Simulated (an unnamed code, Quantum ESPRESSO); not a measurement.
**Mode couplings of AgIr in the L10 ordering in a second program**

Wanted: phonons, linewidths and couplings of AgIr in the L10 ordering from a second program. The first relaxation steps of the session are not shown, so no cell shown is the starting entry, unless a step says so.

Program: the unnamed code and Quantum ESPRESSO 7.5. Level of theory: DFT PBE, scalar-relativistic, plane waves, PAW, in the first sound run; inputs show where later runs differ. Results are calculated unless marked as measured.

The structure was built from a prototype and need not be the compound's stable phase.

**1. The cell after earlier relaxation steps**

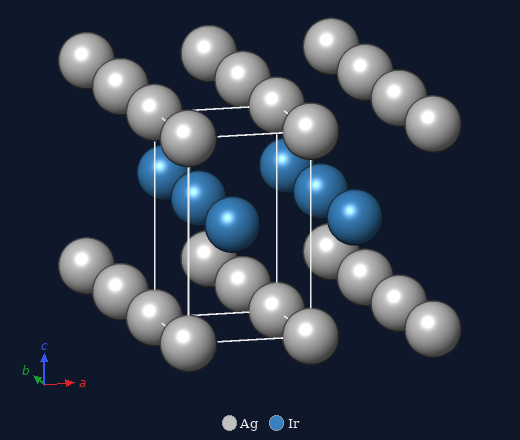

The cell as given, slightly off an axis (silver light grey, iridium blue). 2×3×1 cells are drawn. Some periodic images of atoms are drawn too.

**2. Tight relaxation**

Phonons are second derivatives about the minimum, so the remaining forces must be small: the thresholds are tightened. Earlier relaxation steps are not shown.

The input, input.yaml:

```yaml
crystal:
  lattice:
    - [2.6893974812, 0.0, 0.0]
    - [0.0, 2.6893974812, 0.0]
    - [0.0, 0.0, 4.4464780725]
  atoms:
    - { symbol: Ag, position: [0.0, 0.0, 0.0] }
    - { symbol: Ir, position: [0.5, 0.5, 0.5] }
kpoints:
  mp_grid: { grid: [12, 12, 8] }
hamiltonian:
  xc: pbe
scf:
  occupations: { method: methfessel_paxton, width: 0.2 }
output:
  forces: true
  stress: true
  eigenvalues: true
relax:
  adjacent_minimum: "off"
  f_tol: 0.001
  max_steps: 60
  cell: { stress_tol: 0.01 }
```

Command:

```console
> dft run input.yaml --threads 4 --pin off --max-ram 8192MiB --backend cpu --events-out ev --progress --plain --runs-dir out
```

Numbers of over 12 decimals in the logs are rounded to 6 here.

The program printed:

```text
[the first part of the log is left out]
  E_hartree    = 1434.722896
  E_xc         = -451.923662
  E_vxc        = -533.780203  (∫ρ·V_xc dr)
  E_paw        = -13124.848657  (= ΣΔE_a)
  E_vpaw       = -642.233770  (= ΣTr[D̂ρ^β])
  E_aug_tail   = 0.000376  (compensation charges beyond the density's cutoff)
  E_ewald      = -5346.373097
  E_smearing   = -0.004819  (= −TS)
  E_closure    = 0.000000  (closes the sum)
  Σ components = -19524.722051   (vs F -19524.722051, Δ=0.00e0)
--- Forces (eV/Å), atoms counted from 1 ---
  atom   1  Ag    -0.00000000    -0.00000000     0.00000000
  atom   2  Ir     0.00000000     0.00000000     0.00000000
  max |Σ_I F_I| component: 7.34e-29 eV/Å
--- Stress (GPa, compression-positive) ---
       -0.009070       0.000000       0.000000
        0.000000      -0.009070       0.000000
        0.000000       0.000000       0.005014
  P = ⅓ Tr σ = -0.0044 GPa (-0.044 kbar)
--- Band table (eV; the first three rows and the last of 140) ---
  k-point 0: bands = ["-71.9239", "-71.6838", "-35.3785", "-35.3103", "-35.3103", "-28.4781", "-28.3957", "-28.3957", "11.3068", "13.5459", "13.7150", "15.6571", "16.1291", "16.1291", "17.0467", "17.0619", "20.3253", "20.3253", "20.4452", "21.0774", "26.4136", "33.1565"]
  k-point 1: bands = ["-71.9238", "-71.6839", "-35.3783", "-35.3103", "-35.3103", "-28.4787", "-28.3957", "-28.3957", "11.4533", "13.5860", "13.7458", "15.6123", "16.1670", "16.1670", "16.9335", "17.0645", "19.7794", "20.2318", "20.2318", "21.0724", "27.3516", "33.4543"]
  k-point 2: bands = ["-71.9236", "-71.6841", "-35.3778", "-35.3102", "-35.3102", "-28.4803", "-28.3958", "-28.3958", "11.8709", "13.6754", "13.8267", "15.4982", "16.2644", "16.2644", "16.5933", "17.0708", "18.5679", "20.0049", "20.0049", "21.0602", "29.4177", "34.2953"]
  k-point 139: bands = ["-71.8926", "-71.6363", "-35.4792", "-35.4792", "-35.3420", "-28.7924", "-28.7924", "-28.3937", "13.8944", "14.9051", "14.9265", "14.9265", "16.3673", "16.6696", "16.6696", "17.9351", "19.2235", "22.7223", "27.1855", "27.1855", "27.8547", "27.8547"]
--- Relaxed structure (4 steps of the walk, 3 accepted, 1 SCFs on fresh bases) ---
  F+E_penalty+E_count = -19524.72205145 eV   max|allowed force component| = 3.905e-29 eV/Å   (the final SCF, on the basis selected at the relaxed cell)
  cell:  # Å, volume = 32.0821 Å³
    - [2.696551, 0, 0.0]
    - [0, 2.696551, 0.0]
    - [0.0, 0.0, 4.412110]
  atoms:
    - { symbol: Ag, position: [0, 0, 0.0] }
    - { symbol: Ir, position: [0.500000, 0.500000, 0.500000] }
```

The job ended after 7.4 s (4 threads of Arm Neoverse V1, shared host; peak memory 0.4 GiB).

Relaxation path:

```tsv
step	energy less that of the first step (eV)	largest force component (eV/Å)	pressure (GPa)	volume (Å³)
1	0.0000	0.0000	-0.14	32.16
2	-0.0006	0.0000	0.34	32.03
3	-0.0001	0.0000	-0.87	32.21
4	-0.0007	0.0000	-0.01	32.08
5	-0.0007	0.0000	0.00	32.08
```

The log counts 1 steps on a newly chosen plane-wave basis, not all of them marked here; energy and pressure can jump at such steps. Relaxation step 3 was tried and not accepted.

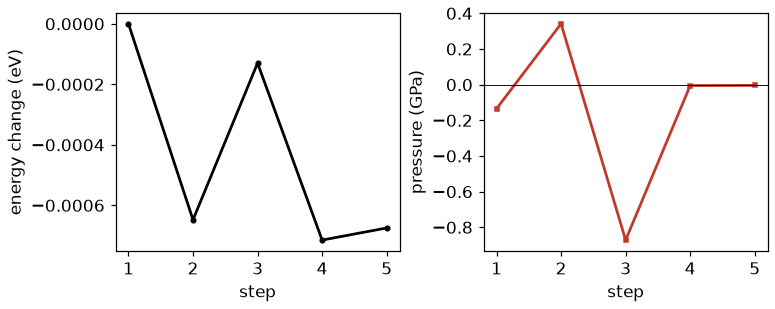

Energy and pressure along the relaxation.

```tsv
conventional cell, symmetrised	before	after	change
a (Å)	2.689	2.697	+0.3 %
b (Å)	2.689	2.697	+0.3 %
c (Å)	4.446	4.412	-0.8 %
volume (Å³/atom)	16.08	16.04	-0.2 %
```

Final coordinates:

```xyz
2
Lattice="2.6966 0.0000 0.0000 0.0000 2.6966 0.0000 0.0000 0.0000 4.4121" Properties=species:S:1:pos:R:3 pbc="T T T"
Ag    0.0000    0.0000    0.0000
Ir    1.3483    1.3483    2.2061
```

Numbers from this step:

```
pressure          : -0.004375 GPa
volume per atom   : 16.04 Å³
metallic on mesh  : yes
gap on the k-mesh : 0 eV
```

The largest force is now zero by symmetry and the largest stress component 0.0091 GPa.

**3. Ground state with pw.x**

ph.x needs a tightly converged ground state on the same k mesh; the cell is that of the step before.

This step: DFT PBE, scalar-relativistic, plane waves, GBRV ultrasoft pseudopotentials (Quantum ESPRESSO 7.5).

The input, pw.in:

```
 &control
    calculation='scf',
    prefix='x',
    outdir='./tmp',
    pseudo_dir='./pseudo',
    tprnfor=.true.,
    tstress=.true.,
 /
 &system
    ibrav=6,
    celldm(1)=5.09574202,
    celldm(3)=1.63620506,
    nat=2,
    ntyp=2,
    ecutwfc=45.0,
    ecutrho=360.0,
    occupations='smearing',
    smearing='fd',
    degauss=0.00734986,
    nbnd=27,
 /
 &electrons
    conv_thr=1.0d-11,
    mixing_beta=0.5,
 /
ATOMIC_SPECIES
 Ag    107.8682  Ag.upf
 Ir    192.2170  Ir.upf
ATOMIC_POSITIONS crystal
 Ag     0.000000000   0.000000000   0.000000000
 Ir     0.500000000   0.500000000   0.500000000
K_POINTS automatic
 8 8 6 0 0 0
```

Command:

```console
> OMP_NUM_THREADS=1 mpirun -n 4 pw.x -nk 4 -in pw.in > pw.x.log
```

The program printed:

```text
Program PWSCF v.7.5

     This program is part of the open-source Quantum ESPRESSO suite
     for quantum simulation of materials; please cite
         "P. Giannozzi et al., J. Phys.:Condens. Matter 21 395502 (2009);
         "P. Giannozzi et al., J. Phys.:Condens. Matter 29 465901 (2017);
         "P. Giannozzi et al., J. Chem. Phys. 152 154105 (2020);
     in publications or presentations arising from this work. More details at

     G-vector sticks info
     --------------------
     sticks:   dense  smooth     PW     G-vecs:    dense   smooth      PW
     Sum         749     373    121                24999     8839    1669

     Using Slab Decomposition

     bravais-lattice index     =            6
     lattice parameter (alat)  =       5.0957  a.u.
     unit-cell volume          =     216.5011 (a.u.)^3
     number of atoms/cell      =            2
     number of atomic types    =            2
     number of electrons       =        34.00
     number of Kohn-Sham states=           27
     kinetic-energy cutoff     =      45.0000  Ry
     charge density cutoff     =     360.0000  Ry
     scf convergence threshold =      1.0E-11
     mixing beta               =       0.5000
     number of iterations used =            8  plain     mixing
     Exchange-correlation= SLA  PW   PBE  PBE
                           (   1   4   3   4   0   0   0)

     celldm(1)=   5.095742  celldm(2)=   0.000000  celldm(3)=   1.636205
     celldm(4)=   0.000000  celldm(5)=   0.000000  celldm(6)=   0.000000

     crystal axes: (cart. coord. in units of alat)
               a(1) = (   1.000000   0.000000   0.000000 )
               a(2) = (   0.000000   1.000000   0.000000 )
               a(3) = (   0.000000   0.000000   1.636205 )

     reciprocal axes: (cart. coord. in units 2 pi/alat)
               b(1) = (  1.000000  0.000000  0.000000 )
               b(2) = (  0.000000  1.000000  0.000000 )
               b(3) = (  0.000000  0.000000  0.611170 )

     PseudoPot. # 1 for Ag read from file:
     ./pseudo/Ag.upf
     Pseudo is Ultrasoft + core correction, Zval = 19.0
     Using radial grid of  887 points,  6 beta functions with:
                l(1) =   0
                l(2) =   0
                l(3) =   1
                l(4) =   1
                l(5) =   2
                l(6) =   2
     Q(r) pseudized with  6 coefficients,  rinner =    1.300   1.300   1.300
                                                       1.300   1.300

     PseudoPot. # 2 for Ir read from file:
     ./pseudo/Ir.upf
     Pseudo is Ultrasoft + core correction, Zval = 15.0
     Using radial grid of  983 points,  7 beta functions with:
                l(1) =   0
                l(2) =   0
                l(3) =   1
                l(4) =   1
                l(5) =   1
                l(6) =   2
                l(7) =   2
     Q(r) pseudized with  8 coefficients,  rinner =    1.400   1.400   1.400
                                                       1.400   1.400

     atomic species   valence    mass     pseudopotential
     Ag               19.00   107.86820     Ag( 1.00)
     Ir               15.00   192.21700     Ir( 1.00)

     16 Sym. Ops., with inversion, found

   Cartesian axes

     site n.     atom                  positions (alat units)
         1        Ag     tau(   1) = (   0.0000000   0.0000000   0.0000000  )
         2        Ir     tau(   2) = (   0.5000000   0.5000000   0.8181025  )

     number of k points=    60  Fermi-Dirac smearing, width (Ry)=  0.0073
                       cart. coord. in units 2pi/alat
        k(    1) = (   0.0000000   0.0000000   0.0000000), wk =   0.0052083
        k(    2) = (   0.0000000   0.0000000   0.1018617), wk =   0.0104167
        k(    3) = (   0.0000000   0.0000000   0.2037234), wk =   0.0104167
        k(    4) = (   0.0000000   0.0000000  -0.3055852), wk =   0.0052083
        k(    5) = (   0.0000000   0.1250000   0.0000000), wk =   0.0208333
        k(    6) = (   0.0000000   0.1250000   0.1018617), wk =   0.0416667
        k(    7) = (   0.0000000   0.1250000   0.2037234), wk =   0.0416667
        k(    8) = (   0.0000000   0.1250000  -0.3055852), wk =   0.0208333
        k(    9) = (   0.0000000   0.2500000   0.0000000), wk =   0.0208333
        k(   10) = (   0.0000000   0.2500000   0.1018617), wk =   0.0416667
        k(   11) = (   0.0000000   0.2500000   0.2037234), wk =   0.0416667
        k(   12) = (   0.0000000   0.2500000  -0.3055852), wk =   0.0208333
        k(   13) = (   0.0000000   0.3750000   0.0000000), wk =   0.0208333
        k(   14) = (   0.0000000   0.3750000   0.1018617), wk =   0.0416667
        k(   15) = (   0.0000000   0.3750000   0.2037234), wk =   0.0416667
        k(   16) = (   0.0000000   0.3750000  -0.3055852), wk =   0.0208333
[...]
k(   53) = (   0.3750000  -0.5000000   0.0000000), wk =   0.0208333
        k(   54) = (   0.3750000  -0.5000000   0.1018617), wk =   0.0416667
        k(   55) = (   0.3750000  -0.5000000   0.2037234), wk =   0.0416667
        k(   56) = (   0.3750000  -0.5000000  -0.3055852), wk =   0.0208333
        k(   57) = (  -0.5000000  -0.5000000   0.0000000), wk =   0.0052083
        k(   58) = (  -0.5000000  -0.5000000   0.1018617), wk =   0.0104167
        k(   59) = (  -0.5000000  -0.5000000   0.2037234), wk =   0.0104167
        k(   60) = (  -0.5000000  -0.5000000  -0.3055852), wk =   0.0052083

     Dense  grid:    24999 G-vectors     FFT dimensions: (  32,  32,  54)

     Smooth grid:     8839 G-vectors     FFT dimensions: (  24,  24,  36)

     Initial potential from superposition of free atoms

     starting charge      32.9999, renormalised to      34.0000

     negative rho (up, down):  3.700E-01 0.000E+00
     Starting wfcs are   25 randomized atomic wfcs +    2 random wfcs

     Self-consistent Calculation

     iteration #  1     ecut=    45.00 Ry     beta= 0.50
     Davidson diagonalization with overlap
     ethr =  1.00E-02,  avg # of iterations =  5.0

     negative rho (up, down):  3.342E-01 0.000E+00

     total energy              =    -476.33281704 Ry
     estimated scf accuracy    <       2.58974721 Ry

     iteration #  2     ecut=    45.00 Ry     beta= 0.50
     Davidson diagonalization with overlap
     ethr =  7.62E-03,  avg # of iterations =  2.0

     negative rho (up, down):  3.189E-01 0.000E+00

     total energy              =    -476.90020156 Ry
     estimated scf accuracy    <       2.14167086 Ry

     iteration #  3     ecut=    45.00 Ry     beta= 0.50
     Davidson diagonalization with overlap
[...]
k = 0.0000 0.0000 0.2037 (  1102 PWs)   bands (ev):

   -72.2857 -35.7368 -35.6711 -35.6711 -28.8448 -28.8198 -28.8198  11.8882
    13.3594  13.5447  14.9683  15.8865  15.9985  15.9985  16.7386  17.5544
    19.4469  19.4469  20.6035  30.6521  31.0782  34.8047  34.8047  36.4476
    36.4689  38.8130  38.8130

          k = 0.0000 0.0000-0.3056 (  1130 PWs)   bands (ev):

   -72.2857 -35.7368 -35.6714 -35.6714 -28.8459 -28.8199 -28.8199  12.4789
    13.2796  13.6227  14.8674  15.4018  16.0803  16.0803  16.7430  17.0349
    19.2807  19.2807  20.5948  31.0728  33.0322  35.2026  36.4444  36.4444
    36.9072  37.1396  37.1396

          k = 0.0000 0.1250 0.0000 (  1115 PWs)   bands (ev):

   -72.2834 -35.7354 -35.6991 -35.6690 -28.8864 -28.8354 -28.8142  11.3586
    13.3738  13.6535  15.4785  15.5184  15.8498  16.5599  16.8348  18.2423
    19.9044  20.2382  22.1075  25.9887  30.9064  31.0759  33.6559  35.8525
    37.8729  37.9889  40.5979

          k = 0.0000 0.1250 0.1019 (  1112 PWs)   bands (ev):

   -72.2834 -35.7350 -35.6991 -35.6691 -28.8864 -28.8363 -28.8142  11.5999
[...]
36.6765  39.0880  41.0159

          k = 0.0000 0.1250 0.2037 (  1112 PWs)   bands (ev):

[...]
36.3338  38.6764  39.4874

          k = 0.0000 0.1250-0.3056 (  1118 PWs)   bands (ev):

[...]
37.2021  37.5839  37.8937

          k = 0.0000 0.2500 0.0000 (  1111 PWs)   bands (ev):

[...]
35.6617  38.2650  39.7951

          k = 0.0000 0.2500 0.1019 (  1116 PWs)   bands (ev):

[...]
36.1041  38.5767  40.2600

          k = 0.0000 0.2500 0.2037 (  1106 PWs)   bands (ev):

[...]
37.0682  38.6697  40.4376

          k = 0.0000 0.2500-0.3056 (  1104 PWs)   bands (ev):

[...]
38.6139  38.6559  38.9286

          k = 0.0000 0.3750 0.0000 (  1107 PWs)   bands (ev):

[...]
38.3860  38.5197  39.6762

          k = 0.0000 0.3750 0.1019 (  1109 PWs)   bands (ev):

[...]
38.1565  38.4982  38.8877

          k = 0.0000 0.3750 0.2037 (  1106 PWs)   bands (ev):

[...]
37.8337  38.9024  39.3641

          k = 0.0000 0.3750-0.3056 (  1088 PWs)   bands (ev):

[...]
38.3382  38.9927  39.4403

          k = 0.0000-0.5000 0.0000 (  1086 PWs)   bands (ev):

[...]
k = 0.0000-0.5000 0.1019 (  1104 PWs)   bands (ev):

[...]
k = 0.0000-0.5000 0.2037 (  1114 PWs)   bands (ev):

[...]
k = 0.0000-0.5000-0.3056 (  1112 PWs)   bands (ev):

[...]
k = 0.1250 0.1250 0.0000 (  1105 PWs)   bands (ev):

[...]
k = 0.1250 0.1250 0.1019 (  1109 PWs)   bands (ev):

[...]
k = 0.1250 0.1250 0.2037 (  1110 PWs)   bands (ev):

[...]
k = 0.1250 0.1250-0.3056 (  1114 PWs)   bands (ev):

[...]
k = 0.1250 0.2500 0.0000 (  1109 PWs)   bands (ev):

[...]
k = 0.1250 0.2500-0.3056 (  1104 PWs)   bands (ev):

[...]
k = 0.1250 0.3750-0.3056 (  1098 PWs)   bands (ev):

[...]
k = 0.1250-0.5000 0.0000 (  1084 PWs)   bands (ev):

[...]
k = 0.1250-0.5000 0.1019 (  1092 PWs)   bands (ev):

[...]
k = 0.1250-0.5000 0.2037 (  1106 PWs)   bands (ev):

[...]
k = 0.1250-0.5000-0.3056 (  1112 PWs)   bands (ev):

[...]
k = 0.2500 0.2500 0.1019 (  1105 PWs)   bands (ev):

[...]
k = 0.2500 0.2500 0.2037 (  1099 PWs)   bands (ev):

[...]
k = 0.2500 0.2500-0.3056 (  1108 PWs)   bands (ev):

[...]
k = 0.2500 0.3750 0.0000 (  1090 PWs)   bands (ev):

[...]
k = 0.2500 0.3750 0.1019 (  1097 PWs)   bands (ev):

[...]
k = 0.2500 0.3750 0.2037 (  1101 PWs)   bands (ev):

[...]
k = 0.2500 0.3750-0.3056 (  1108 PWs)   bands (ev):

[...]
k = 0.2500-0.5000 0.0000 (  1086 PWs)   bands (ev):

[...]
k = 0.2500-0.5000 0.1019 (  1096 PWs)   bands (ev):

[...]
k = 0.2500-0.5000 0.2037 (  1098 PWs)   bands (ev):

[...]
k = 0.2500-0.5000-0.3056 (  1100 PWs)   bands (ev):

[...]
k = 0.3750 0.3750 0.0000 (  1090 PWs)   bands (ev):

[...]
k = 0.3750 0.3750 0.1019 (  1096 PWs)   bands (ev):

[...]
k = 0.3750 0.3750 0.2037 (  1099 PWs)   bands (ev):

[...]
k = 0.3750 0.3750-0.3056 (  1114 PWs)   bands (ev):

[...]
k = 0.3750-0.5000 0.0000 (  1086 PWs)   bands (ev):

[...]
31.6878  31.7352  38.8379

          k = 0.3750-0.5000 0.1019 (  1100 PWs)   bands (ev):

[...]
31.9670  32.5739  38.3035

          k = 0.3750-0.5000 0.2037 (  1094 PWs)   bands (ev):

[...]
32.6344  33.0357  38.6589

          k = 0.3750-0.5000-0.3056 (  1100 PWs)   bands (ev):

[...]
31.9509  33.4458  38.8078

          k =-0.5000-0.5000 0.0000 (  1072 PWs)   bands (ev):

[...]
30.8556  31.0771  37.4393

          k =-0.5000-0.5000 0.1019 (  1096 PWs)   bands (ev):

[...]
13.6567  13.8029  13.8029  17.1632  17.5984  18.0027  18.0027  19.5522
    22.2482  23.4814  23.4814  28.7621  29.2618  30.2063  30.2063  30.4402
    31.0681  31.0787  38.7127

          k =-0.5000-0.5000 0.2037 (  1112 PWs)   bands (ev):

   -72.2548 -35.8403 -35.8403 -35.7018 -29.2164 -29.2164 -28.7567  13.4191
    14.1167  14.2354  14.2354  16.4874  16.8937  16.8937  17.5984  19.1025
    22.2485  25.2112  25.2112  28.2068  28.9499  28.9499  29.2645  29.8348
    31.0791  32.0021  40.3792

          k =-0.5000-0.5000-0.3056 (  1104 PWs)   bands (ev):

   -72.2548 -35.8401 -35.8401 -35.7019 -29.2166 -29.2166 -28.7569  13.5558
    14.4762  14.5838  14.5838  16.0231  16.2830  16.2830  17.5986  18.8647
    22.2487  26.8099  26.8099  27.5162  27.5162  28.0289  29.2946  29.5733
    31.0791  32.3443  40.6678

     the Fermi energy is    19.6715 ev

!    total energy              =    -477.32343536 Ry
     estimated scf accuracy    <          4.7E-12 Ry
     smearing contrib. (-TS)   =      -0.00732427 Ry
     internal energy E=F+TS    =    -477.31611109 Ry

     The total energy is F=E-TS. E is the sum of the following terms:
     one-electron contribution =    -138.44956506 Ry
     hartree contribution      =      92.54238013 Ry
     xc contribution           =     -79.33623247 Ry
     ewald contribution        =    -352.07269369 Ry

     convergence has been achieved in  11 iterations

     negative rho (up, down):  3.211E-01 0.000E+00

     Forces acting on atoms (cartesian axes, Ry/au):

     atom    1 type  1   force =     0.00000000    0.00000000    0.00000000
     atom    2 type  2   force =     0.00000000    0.00000000    0.00000000

     Total force =     0.000000     Total SCF correction =     0.000000

     Computing stress (Cartesian axis) and pressure

     negative rho (up, down):  3.211E-01 0.000E+00
          total   stress  (Ry/bohr**3)                   (kbar)     P=        0.75
  -0.00001520   0.00000000   0.00000000           -2.24        0.00        0.00
   0.00000000  -0.00001520   0.00000000            0.00       -2.24        0.00
   0.00000000   0.00000000   0.00004575            0.00        0.00        6.73

     Writing all to output data dir ./tmp/x.save/ :
     XML data file, charge density, pseudopotentials, collected wavefunctions

   JOB DONE.
```

This step gave:

```yaml
pressure: 0.075 GPa
```

With these potentials, mesh and smearing the cell is at 0.075 GPa.

(Continued in part 2 of 3.)

[Logs are printed without paths, hosts, clocks, repeated set-up lines and the standing remarks that a program may print on its own settings, such as how far it seeks lower states.]

[Hosts, paths, dates, database ids (printed as entryN), source tags and the programs' standing remarks are cut or masked in the printed files.]
